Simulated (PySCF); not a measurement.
## Electronic structure of C₅H₉GaO in real space

Input

```
{"job": {"kind": "uv", "xc": "CAM-B3LYP", "basis": "def2-SVPD", "nstates": 8, "ntriplets": 3}, "charge": 0, "multiplicity": 1}
C     -1.148282    -1.224231    -0.640324
C     -0.196724    -0.101460    -0.251514
O      1.074467    -0.622070     0.017131
Ga     2.489726    -0.975163     0.885952
C     -0.201217     1.100072    -1.177851
C     -0.697833     1.920176    -0.258585
C     -0.751662     0.884519     0.828756
H     -1.225337    -1.935696     0.180514
H     -0.759251    -1.741361    -1.514762
H     -2.131712    -0.822051    -0.868398
H      3.489119    -1.730836    -0.003662
H      2.713970    -0.584916     2.375275
H      0.107566     1.197487    -2.202131
H     -0.982104     2.957180    -0.255248
H     -1.738231     0.644775     1.222677
H     -0.050093     1.042517     1.650759
```

Command:

```sh
OMP_NUM_THREADS=1 python probes_run.py task.json out
```

Geometry: GFN2-xTB.

The calculation used PySCF 2.14.0, CAM-B3LYP/def2-SVPD, SCF density, gas phase.

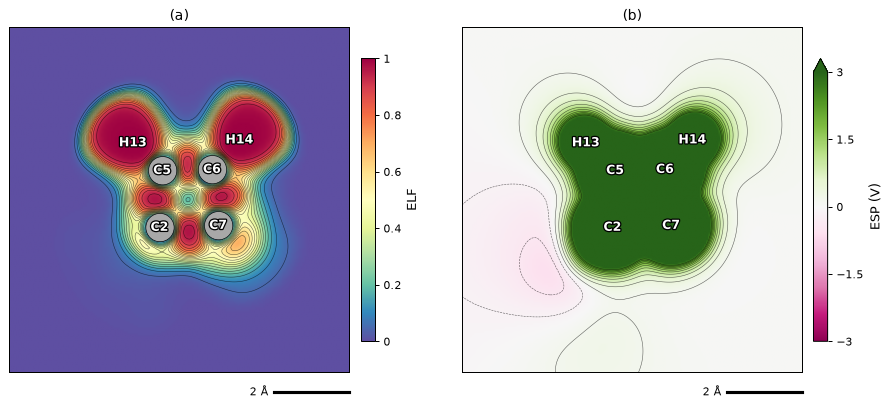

Figure 1. (a) ELF; (b) electrostatic potential on the plane of atoms C2, C5 and C6. Grey discs cover the atomic cores in the ELF map.

Question: Interpret the plot.

Answer: The section cuts through C and H sites.
C–C (1.33 Å): the ELF peaks at about 0.90 between the atoms; a short, multiple covalent bond.
C–H (1.07 Å): the ELF climbs to about 1 towards the hydrogen, as it does in any bond to H; an ordinary covalent bond to hydrogen.
C–C (1.50 Å): the ELF peaks at about 0.95 between the atoms: a shared electron pair.
In this plane, outside the dense part of the molecule, the potential is most negative (−0.6 V) near H9, which lies off the plane.

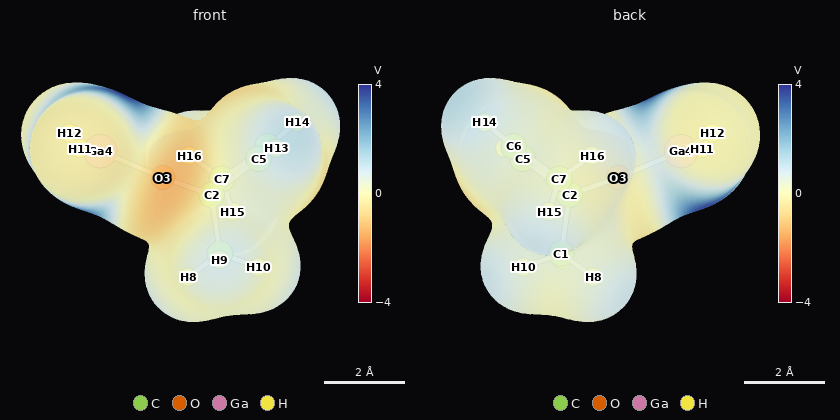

Figure 2. The electrostatic potential painted on the density surface at 0.004 e/bohr³, seen from the front and from behind; the colour scale runs from red (negative) to blue (positive).

Question: Describe the electrostatic potential map.

Answer: The most negative region (about −1.3 V, or −30 kcal/mol for a unit charge) lies over O3, the most positive (about +3.6 V, or +83 kcal/mol for a unit charge) over Ga4. O3 is a likely acceptor of a hydrogen bond.

Question: How polar is the molecule by this calculation?

Answer: Its dipole moment is 0.77 D.

The TDDFT CAM-B3LYP/def2-SVPD run behind this (16 atoms in its input) took 1.9 min (wall time) on one thread of Arm Neoverse N1, with a peak memory of 1.1 GiB. The host was shared with other jobs.
